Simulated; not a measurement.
**B2FH5Si: molecular dynamics**

Aim: follow the molecule's vibrations and see whether its bonds hold. The start is relaxed first. Runs: 40 steps of 3 fs under a Nosé-Hoover thermostat at 300 K; 100 steps of 0.5 fs at constant energy, with velocities drawn for 500 K; 40 steps of 2.5 fs under a Langevin thermostat at 500 K. SMILES of the start: BB[SiH2]F.

All numbers below are computed with an electronic-structure code (RKS PBE-D4/6-31G).

## 1. The starting structure

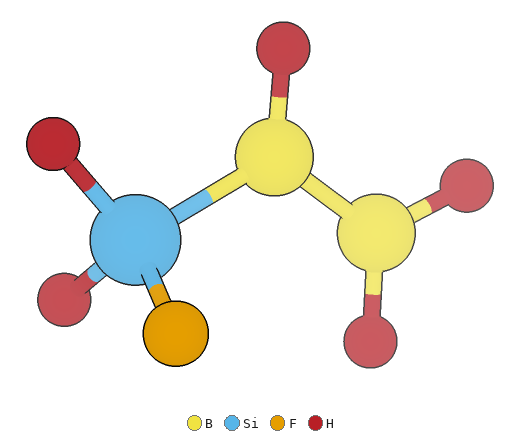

Start, viewed from a free direction; boron yellow, silicon blue, fluorine amber, hydrogen red.

Structure file:

```xyz
9

B    -0.7578    1.1304   -0.9797
B     0.5210    0.3253   -0.4881
Si    0.3330   -0.9725    0.9279
F    -0.6532   -2.1644    0.4844
H    -0.7032    1.9608   -1.8787
H    -1.8567    1.0044   -0.4855
H     1.5998    0.5206   -0.9927
H     1.7191   -1.5620    1.1941
H    -0.1134   -0.2888    2.2012
```

## 2. Relaxing the start

Input file input.yaml:

```yaml
crystal:
  periodic: [false, false, false]
  atoms:
    - { symbol: B, position_ang: [-0.7578, 1.1304, -0.9797] }
    - { symbol: B, position_ang: [0.521, 0.3253, -0.4881] }
    - { symbol: Si, position_ang: [0.333, -0.9725, 0.9279] }
    - { symbol: F, position_ang: [-0.6532, -2.1644, 0.4844] }
    - { symbol: H, position_ang: [-0.7032, 1.9608, -1.8787] }
    - { symbol: H, position_ang: [-1.8567, 1.0044, -0.4855] }
    - { symbol: H, position_ang: [1.5998, 0.5206, -0.9927] }
    - { symbol: H, position_ang: [1.7191, -1.562, 1.1941] }
    - { symbol: H, position_ang: [-0.1134, -0.2888, 2.2012] }
basis:
  gaussian: { orbitals: "6-31G" }
hamiltonian:
  xc: pbe
  dispersion: d4
relax:
  f_tol: 0.02
  max_steps: 40
scf:
  lower_state_search: "off"
output:
  orbitals: {}
```

Run with:

```
$ dft run input.yaml --threads 1 --pin off --max-ram 2048MiB --backend cpu --events-out ev --progress --plain --runs-dir out
```

Standard output, cut to the lines that bear on the results:

```text
Warning: RAYON_NUM_THREADS=1 ignored (pool sized by the plan → 1); use --threads N
[...]
Functional definition: PBE
[...]
676 factors; integrals over basis functions are off by at most 2.1e-4 eV
[...]
mean field -12014.77690961 eV, -441.5349075197 hartree, gradient 2.8e-6 eV, S^2 0.000000; 0 other end points of the search recorded, 0 dependent functions left out
[...]
reference -12014.77694555 eV, -441.5349088406 hartree; 19, 19 occupied and 31, 31 virtual orbitals, 676 factors
relax step   1: F+E_penalty+E_count = -12014.92692998 eV  Δ(F+E_penalty+E_count) = +0.000e0 eV  max|allowed force component| = 3.479e0 eV/Å  Δτ_max = 0.0000 Å  (13 SCF iters, accepted)
[...]
relax step   4: F+E_penalty+E_count = -12015.92284284 eV  Δ(F+E_penalty+E_count) = -1.832e-1 eV  max|allowed force component| = 6.801e-1 eV/Å  Δτ_max = 0.1958 Å  (23 SCF iters, accepted)
[...]
relax step   7: F+E_penalty+E_count = -12016.47479572 eV  Δ(F+E_penalty+E_count) = -1.505e-1 eV  max|allowed force component| = 4.089e-1 eV/Å  Δτ_max = 0.1999 Å  (17 SCF iters, accepted)
[...]
relax step  10: F+E_penalty+E_count = -12016.59020796 eV  Δ(F+E_penalty+E_count) = -3.987e-3 eV  max|allowed force component| = 9.379e-2 eV/Å  Δτ_max = 0.0565 Å  (17 SCF iters, accepted)
[...]
relax step  13: F+E_penalty+E_count = -12016.59593412 eV  Δ(F+E_penalty+E_count) = -2.596e-4 eV  max|allowed force component| = 3.531e-2 eV/Å  Δτ_max = 0.0094 Å  (12 SCF iters, accepted)
[...]
relax step  14: F+E_penalty+E_count = -12016.59609641 eV  Δ(F+E_penalty+E_count) = -1.623e-4 eV  max|allowed force component| = 2.060e-2 eV/Å  Δτ_max = 0.0130 Å  (13 SCF iters, accepted)
[...]
relax step  15: F+E_penalty+E_count = -12016.59618650 eV  Δ(F+E_penalty+E_count) = -9.008e-5 eV  max|allowed force component| = 1.591e-2 eV/Å  Δτ_max = 0.0125 Å  (13 SCF iters, accepted)
Total energy: -12016.59622298 eV, -441.6017660531 hartree
Atom 0 at    -0.776134     1.097415    -1.153667 Å, force     0.003473    -0.000104     0.015910 eV/Å
Atom 1 at     0.440611     0.680669    -0.179391 Å, force    -0.004755     0.003250    -0.014176 eV/Å
Atom 2 at     0.425861    -1.037801     0.885802 Å, force     0.003062     0.000391     0.005197 eV/Å
Atom 3 at    -1.003761    -1.968808     0.628575 Å, force    -0.001978    -0.003025    -0.000517 eV/Å
Atom 4 at    -0.829617     0.760811    -2.315314 Å, force     0.002908    -0.001099    -0.004010 eV/Å
Atom 5 at    -1.729385     1.728323    -0.753153 Å, force    -0.005601     0.002248    -0.003355 eV/Å
Atom 6 at     1.445180     1.327811     0.009519 Å, force     0.003460    -0.001022     0.001990 eV/Å
Atom 7 at     1.610696    -1.904611     0.487094 Å, force    -0.001193     0.000266     0.001007 eV/Å
Atom 8 at     0.505148    -0.730008     2.373436 Å, force     0.000623    -0.000905    -0.002044 eV/Å
Dipole moment:     0.358972     0.326649     0.006947 e Å
Checks for a lower state left out: stability, starts, cluster_reference, orbital_swaps, neighbouring_geometries, increment
```

It took 32 s on 1 thread of Intel Xeon Platinum 8259CL at 2.50GHz (Skylake/Cascade Lake), shared host; peak memory 0.15 GiB.

Step by step:

```
step  energy from step 1 (eV)  largest force component (eV/Å)
   1                   0.0000                          3.4792
   2                  -0.5952                          1.4423
   3                  -0.8127                          0.4155
   4                  -0.9959                          0.6801
   5                  -1.1849                          0.7806
   6                  -1.3974                          0.7813
   7                  -1.5479                          0.4089
   8                  -1.6301                          0.1820
   9                  -1.6593                          0.0556
  10                  -1.6633                          0.0938
  11                  -1.6642                          0.1503
  12                  -1.6687                          0.0485
  13                  -1.6690                          0.0353
  14                  -1.6692                          0.0206
  15                  -1.6693                          0.0159
```

Step 1 is the start.

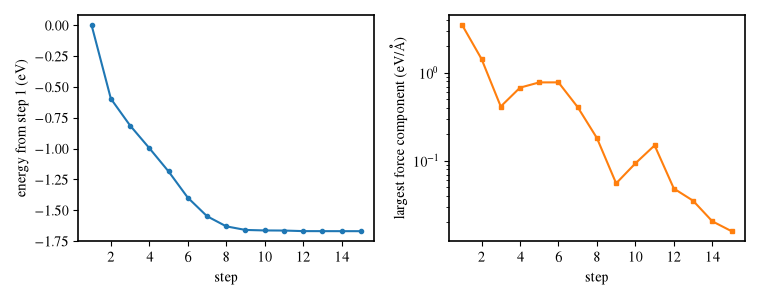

How energy and force went from step to step.

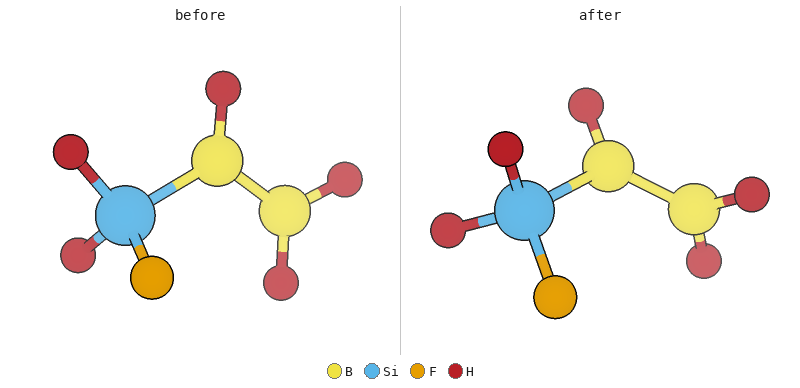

Before and after, at one scale.

After: Bond lengths: B1–B2 1.613 Å, B2–Si3 2.022 Å, Si3–F4 1.725 Å, B1–H5 1.211 Å, B1–H6 1.211 Å, B2–H7 1.210 Å, Si3–H8 1.521 Å, Si3–H9 1.521 Å. Angles: B1–B2–Si3 122.2°, B1–B2–H7 125.6°, Si3–B2–H7 112.2°, B2–B1–H5 122.7°, B2–B1–H6 121.9°, H5–B1–H6 115.3°, B2–Si3–F4 112.7°, B2–Si3–H8 109.9°, B2–Si3–H9 110.1°, F4–Si3–H8 107.4°, F4–Si3–H9 107.3°, H8–Si3–H9 109.3°.

## 3. Run 1

40 steps of 3 fs under a Nosé-Hoover thermostat at 300 K, from the relaxed start.

Input file input.yaml:

```yaml
crystal:
  periodic: [false, false, false]
  atoms:
    - { symbol: B, position_ang: [-0.776134, 1.097415, -1.153667] }
    - { symbol: B, position_ang: [0.440611, 0.680669, -0.179391] }
    - { symbol: Si, position_ang: [0.425861, -1.037801, 0.885802] }
    - { symbol: F, position_ang: [-1.003761, -1.968808, 0.628575] }
    - { symbol: H, position_ang: [-0.829617, 0.760811, -2.315314] }
    - { symbol: H, position_ang: [-1.729385, 1.728323, -0.753153] }
    - { symbol: H, position_ang: [1.44518, 1.327811, 0.009519] }
    - { symbol: H, position_ang: [1.610696, -1.904611, 0.487094] }
    - { symbol: H, position_ang: [0.505148, -0.730008, 2.373436] }
basis:
  gaussian: { orbitals: "6-31G" }
hamiltonian:
  xc: pbe
  dispersion: d4
md:
  timestep: 3.0
  n_steps: 40
  ensemble: nvt_nose_hoover
  temperature: 300.0
  initial_velocities: maxwell_boltzmann
  seed: 26336
  nose_hoover: { tau: 300.0, chain_length: 1 }
scf:
  lower_state_search: "off"
```

Run with:

```
$ dft run input.yaml --threads 1 --pin off --max-ram 2048MiB --backend cpu --events-out ev --progress --plain --runs-dir out
```

Standard output, cut to the lines that bear on the results:

```text
Warning: RAYON_NUM_THREADS=1 ignored (pool sized by the plan → 1); use --threads N
[...]
Functional definition: PBE
[...]
677 factors; integrals over basis functions are off by at most 2.2e-4 eV
[...]
mean field -12016.45051587 eV, -441.5964114156 hartree, gradient 1.0e-6 eV, S^2 0.000000; 0 other end points of the search recorded, 0 dependent functions left out
[...]
reference -12016.45055211 eV, -441.5964127472 hartree; 19, 19 occupied and 31, 31 virtual orbitals, 677 factors
md step     0: t =     0.00 fs  T =   300.0 K  F+E_penalty+E_count = -12016.59620136 eV  E_kin = 0.271446 eV  conserved = -12016.32475536 eV  (14 SCF iters)
[...]
md step    10: t =    30.00 fs  T =   102.5 K  F+E_penalty+E_count = -12016.40820505 eV  E_kin = 0.092762 eV  conserved = -12016.31604498 eV  (18 SCF iters, 7 dispersion substeps)
[...]
Atom 0 at    -0.801176     0.946013    -1.007369 Å, force    -1.085439     0.084335    -0.310938 eV/Å
Atom 1 at     0.513677     0.700711    -0.196459 Å, force     1.354296     0.423702     0.652419 eV/Å
Atom 2 at     0.464523    -1.006528     0.889206 Å, force    -1.509493    -0.674109    -0.659816 eV/Å
Atom 3 at    -1.087271    -1.914536     0.536518 Å, force     1.744580     0.896384     0.451306 eV/Å
Atom 4 at    -0.806981     0.456489    -2.104466 Å, force     0.051313    -0.131571    -0.404570 eV/Å
Atom 5 at    -1.902972     1.352069    -0.695713 Å, force     0.291885     0.091810     0.088680 eV/Å
Atom 6 at     1.583731     1.323373    -0.076947 Å, force    -0.690544    -0.389752    -0.095995 eV/Å
Atom 7 at     1.657942    -1.896849     0.609478 Å, force    -0.094743    -0.184017     0.035576 eV/Å
Atom 8 at     0.452048    -0.538270     2.323575 Å, force    -0.061855    -0.116782     0.243337 eV/Å
Dipole moment:     0.431270     0.284658     0.045088 e Å
Checks for a lower state left out: stability, starts, cluster_reference, orbital_swaps, neighbouring_geometries, increment
```

It took 75 s on 1 thread of Intel Xeon Platinum 8259CL at 2.50GHz (Skylake/Cascade Lake), shared host; peak memory 0.12 GiB.

## 4. What the atoms did

One step in 3; energies are changes from step 0:

```
time (fs)  T (K)  potential energy change (meV/atom)  conserved energy change (meV/atom)
      0.0    300                                 0.0                                0.00
      9.0     74                                26.0                                3.21
     18.0    204                                10.5                                0.84
     27.0    123                                20.8                                2.99
     36.0     95                                22.7                                2.04
     45.0    236                                 8.9                                2.27
     54.0     96                                22.7                                1.99
     63.0    214                                11.9                                2.91
     72.0    129                                20.6                                2.96
     81.0     94                                23.2                                1.97
     90.0    219                                11.5                                2.69
     99.0     99                                22.3                                1.35
    108.0    192                                14.6                                2.73
    117.0    130                                21.0                                2.80
    120.0     98                                24.1                                2.55
```

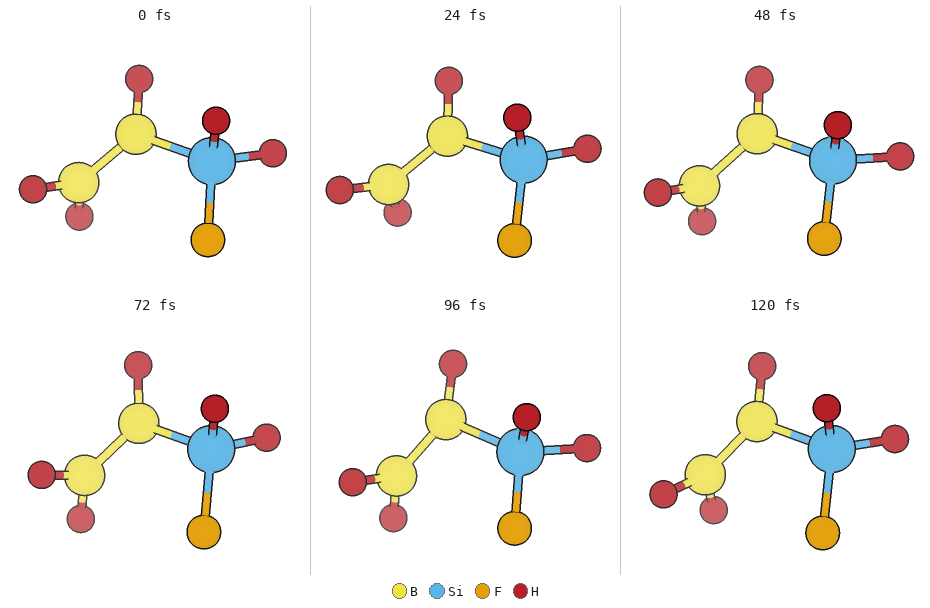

Six frames of the run, seen from a chosen angle. Sticks join atoms within a bonding distance in each frame.

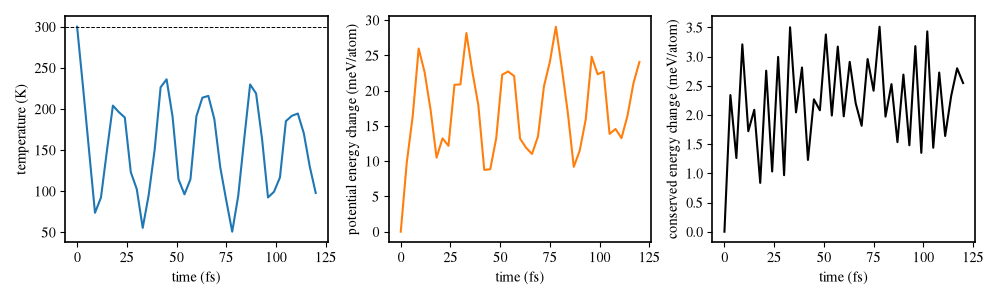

Traces against time; each panel has its own scale. The dashed line is the set temperature.

## 5. Snapshots as a file

Extended XYZ, with forces in eV/Å:

```xyz
9
time_fs=15.0 T=149 dE=0.1553
B    -0.800    1.079   -1.128    0.044    0.119    0.551
B     0.407    0.632   -0.152    1.026    0.889   -0.581
Si    0.430   -1.047    0.880    0.970    0.116    0.902
F    -0.971   -1.909    0.604   -1.580   -0.860   -0.311
H    -0.760    0.720   -2.263   -0.016   -0.142   -0.499
H    -1.749    1.748   -0.812   -0.101    0.054    0.009
H     1.456    1.321   -0.116   -0.734   -0.464    0.099
H     1.510   -2.088    0.689    0.323    0.193   -0.159
H     0.433   -0.672    2.360    0.067    0.096   -0.010
9
time_fs=30.0 T=103 dE=0.1880
B    -0.831    1.068   -1.097    0.135   -0.010   -0.592
B     0.434    0.645   -0.206   -0.110   -0.162    0.503
Si    0.486   -1.050    0.920   -1.509    0.154   -0.751
F    -1.061   -1.921    0.559    1.606    0.492    0.497
H    -0.754    0.677   -2.259   -0.092    0.040    0.153
H    -1.809    1.729   -0.862   -0.023   -0.076    0.161
H     1.425    1.307   -0.056    0.222    0.117   -0.111
H     1.737   -1.864    0.663   -0.168   -0.318    0.021
H     0.463   -0.520    2.344   -0.061   -0.237    0.119
9
time_fs=45.0 T=236 dE=0.0797
B    -0.836    1.051   -1.118   -0.002   -0.559    0.039
B     0.471    0.668   -0.198   -1.034   -0.528   -0.275
Si    0.454   -1.050    0.923   -0.307    0.088   -0.238
F    -1.014   -1.894    0.557    0.039   -0.045    0.023
H    -0.907    0.647   -2.289    0.029    0.265    0.536
H    -1.840    1.595   -0.676    0.315    0.010   -0.193
H     1.457    1.294   -0.167    0.855    0.560    0.160
H     1.598   -2.015    0.653    0.044    0.083   -0.071
H     0.422   -0.767    2.415    0.062    0.127    0.018
9
time_fs=60.0 T=191 dE=0.1188
B    -0.812    0.976   -1.093   -0.238    0.629   -0.043
B     0.485    0.671   -0.205    0.846    0.113    0.309
Si    0.414   -1.033    0.912    1.364    0.432    0.081
F    -0.979   -1.883    0.556   -1.574   -0.728   -0.274
H    -1.039    0.697   -2.240    0.017   -0.209   -0.042
H    -1.700    1.635   -0.563    0.102   -0.179   -0.033
H     1.521    1.354   -0.088   -0.715   -0.424   -0.056
H     1.515   -2.013    0.528    0.200    0.203   -0.002
H     0.473   -0.841    2.415   -0.001    0.165    0.060
9
time_fs=75.0 T=89 dE=0.2171
B    -0.795    0.958   -1.078    0.412   -0.187    0.493
B     0.517    0.647   -0.192    0.161    1.153   -0.097
Si    0.447   -0.996    0.907   -1.165   -0.773   -0.398
F    -1.066   -1.927    0.536    1.580    0.769    0.468
H    -1.115    0.505   -2.124   -0.144   -0.023   -0.513
H    -1.619    1.589   -0.458   -0.212    0.120   -0.009
H     1.488    1.376    0.048   -0.404   -0.467   -0.220
H     1.704   -1.709    0.435   -0.133   -0.399    0.114
H     0.508   -0.676    2.381   -0.095   -0.195    0.162
9
time_fs=90.0 T=219 dE=0.1036
B    -0.785    0.925   -1.053   -0.388    0.070   -0.621
B     0.531    0.725   -0.193   -0.627   -1.087   -0.089
Si    0.415   -1.008    0.884   -0.066   -0.196    0.144
F    -1.019   -1.905    0.556   -0.153   -0.009   -0.169
H    -1.136    0.488   -2.143    0.297    0.071    0.369
H    -1.668    1.525   -0.493   -0.244    0.129    0.160
H     1.537    1.265   -0.017    1.002    0.754    0.160
H     1.581   -1.927    0.562    0.089    0.063   -0.113
H     0.396   -0.817    2.382    0.090    0.205    0.159
9
time_fs=105.0 T=185 dE=0.1248
B    -0.821    0.936   -1.037    0.241    0.020    0.128
B     0.570    0.737   -0.197   -0.411    0.020   -0.057
Si    0.400   -1.028    0.882    1.422    0.758    0.017
F    -1.000   -1.891    0.559   -1.332   -0.501   -0.311
H    -0.914    0.432   -2.153   -0.107    0.186    0.306
H    -1.830    1.442   -0.543    0.363   -0.205   -0.276
H     1.583    1.424   -0.099   -0.386   -0.421    0.033
H     1.500   -2.021    0.568    0.211    0.079    0.005
H     0.417   -0.707    2.360   -0.001    0.064    0.154
9
time_fs=120.0 T=98 dE=0.2166
B    -0.801    0.946   -1.007   -1.085    0.084   -0.311
B     0.514    0.701   -0.197    1.354    0.424    0.652
Si    0.465   -1.006    0.889   -1.510   -0.674   -0.660
F    -1.087   -1.915    0.536    1.745    0.896    0.451
H    -0.807    0.457   -2.104    0.051   -0.132   -0.405
H    -1.903    1.352   -0.696    0.292    0.092    0.089
H     1.584    1.323   -0.077   -0.691   -0.390   -0.096
H     1.658   -1.897    0.610   -0.095   -0.184    0.036
H     0.452   -0.538    2.324   -0.062   -0.117    0.243
```

Reading of run 1. Against a set 300 K the second half averages 154 K with a spread of 51 K; 18 meV/atom has gone into potential energy, and a thermostat that acts over some 300 fs has not made it up in 120 fs. The conserved energy strays from its start by at most 3.51 meV/atom, 23 % of the mean kinetic energy, which is poor: the step of 3 fs is too long for the fastest motion. The bonds all hold.

## 6. Run 2

100 steps of 0.5 fs at constant energy, with velocities drawn for 500 K, starting from the last frame of an earlier run, with new velocities.

Input file input.yaml:

```yaml
crystal:
  periodic: [false, false, false]
  atoms:
    - { symbol: B, position_ang: [-0.801176, 0.946013, -1.007369] }
    - { symbol: B, position_ang: [0.513677, 0.700711, -0.196459] }
    - { symbol: Si, position_ang: [0.464523, -1.006528, 0.889206] }
    - { symbol: F, position_ang: [-1.087271, -1.914536, 0.536518] }
    - { symbol: H, position_ang: [-0.806981, 0.456489, -2.104466] }
    - { symbol: H, position_ang: [-1.902972, 1.352069, -0.695713] }
    - { symbol: H, position_ang: [1.583731, 1.323373, -0.076947] }
    - { symbol: H, position_ang: [1.657942, -1.896849, 0.609478] }
    - { symbol: H, position_ang: [0.452048, -0.53827, 2.323575] }
basis:
  gaussian: { orbitals: "6-31G" }
hamiltonian:
  xc: pbe
  dispersion: d4
md:
  timestep: 0.5
  n_steps: 100
  ensemble: nve
  temperature: 500.0
  initial_velocities: maxwell_boltzmann
  seed: 805454
scf:
  lower_state_search: "off"
```

Run with:

```
$ dft run input.yaml --threads 1 --pin off --max-ram 2048MiB --backend cpu --events-out ev --progress --plain --runs-dir out
```

Standard output, cut to the lines that bear on the results:

```text
Warning: RAYON_NUM_THREADS=1 ignored (pool sized by the plan → 1); use --threads N
[...]
Functional definition: PBE
[...]
678 factors; integrals over basis functions are off by at most 2.3e-4 eV
[...]
mean field -12016.22932890 eV, -441.5882829442 hartree, gradient 3.5e-7 eV, S^2 0.000000; 0 other end points of the search recorded, 0 dependent functions left out
[...]
reference -12016.22936394 eV, -441.5882842321 hartree; 19, 19 occupied and 31, 31 virtual orbitals, 678 factors
md step     0: t =     0.00 fs  T =   500.0 K  F+E_penalty+E_count = -12016.37963591 eV  E_kin = 0.452410 eV  conserved = -12015.92722591 eV  (15 SCF iters)
[...]
md step    12: t =     6.00 fs  T =   393.2 K  F+E_penalty+E_count = -12016.28214718 eV  E_kin = 0.355793 eV  conserved = -12015.92635407 eV  (18 SCF iters, 3 dispersion substeps)
[...]
md step    24: t =    12.00 fs  T =   260.7 K  F+E_penalty+E_count = -12016.16170412 eV  E_kin = 0.235928 eV  conserved = -12015.92577644 eV  (19 SCF iters, 3 dispersion substeps)
[...]
md step    36: t =    18.00 fs  T =   297.1 K  F+E_penalty+E_count = -12016.19442521 eV  E_kin = 0.268837 eV  conserved = -12015.92558837 eV  (19 SCF iters, 3 dispersion substeps)
[...]
md step    48: t =    24.00 fs  T =   340.8 K  F+E_penalty+E_count = -12016.23428540 eV  E_kin = 0.308374 eV  conserved = -12015.92591124 eV  (18 SCF iters, 3 dispersion substeps)
md step    49: t =    24.50 fs  T =   320.6 K  F+E_penalty+E_count = -12016.21571030 eV  E_kin = 0.290097 eV  conserved = -12015.92561289 eV  (18 SCF iters, 3 dispersion substeps)
```

## 7. The log goes on: dynamics from the last frame of an earlier run

Output, continued, cut to the lines that bear on the results:

```text
md step    50: t =    25.00 fs  T =   311.6 K  F+E_penalty+E_count = -12016.20741828 eV  E_kin = 0.281928 eV  conserved = -12015.92549033 eV  (18 SCF iters, 3 dispersion substeps)
[...]
md step    62: t =    31.00 fs  T =   376.5 K  F+E_penalty+E_count = -12016.26654524 eV  E_kin = 0.340693 eV  conserved = -12015.92585204 eV  (18 SCF iters, 3 dispersion substeps)
[...]
md step    74: t =    37.00 fs  T =   356.0 K  F+E_penalty+E_count = -12016.24842500 eV  E_kin = 0.322127 eV  conserved = -12015.92629776 eV  (18 SCF iters, 3 dispersion substeps)
[...]
md step    86: t =    43.00 fs  T =   264.3 K  F+E_penalty+E_count = -12016.16506595 eV  E_kin = 0.239154 eV  conserved = -12015.92591163 eV  (19 SCF iters, 3 dispersion substeps)
[...]
Atom 0 at    -0.829224     0.826632    -1.019946 Å, force     0.307636    -0.011802     0.684342 eV/Å
Atom 1 at     0.515232     0.655014    -0.169571 Å, force     0.658463     0.767832    -0.314053 eV/Å
Atom 2 at     0.473754    -1.017357     0.925268 Å, force    -1.389898     0.155993    -1.005807 eV/Å
Atom 3 at    -1.068235    -1.803334     0.469307 Å, force     1.098888     0.267731     0.389857 eV/Å
Atom 4 at    -1.145377     0.388396    -2.048450 Å, force    -0.089463    -0.424526    -1.086863 eV/Å
Atom 5 at    -1.741941     1.335018    -0.457236 Å, force    -0.486821     0.452722     0.371420 eV/Å
Atom 6 at     1.494249     1.409451    -0.131191 Å, force    -0.486476    -0.437351     0.120188 eV/Å
Atom 7 at     1.651937    -1.789035     0.440397 Å, force     0.278542    -0.602457     0.133855 eV/Å
Atom 8 at     0.393046    -0.670856     2.360924 Å, force     0.109129    -0.168142     0.707060 eV/Å
Dipole moment:     0.418891     0.221252     0.130886 e Å
Checks for a lower state left out: stability, starts, cluster_reference, orbital_swaps, neighbouring_geometries, increment
```

Wall time 3.1 min (1 thread of Intel Xeon Platinum 8259CL at 2.50GHz (Skylake/Cascade Lake), shared host); peak memory 0.12 GiB.

(Continued in part 2 of 2.)
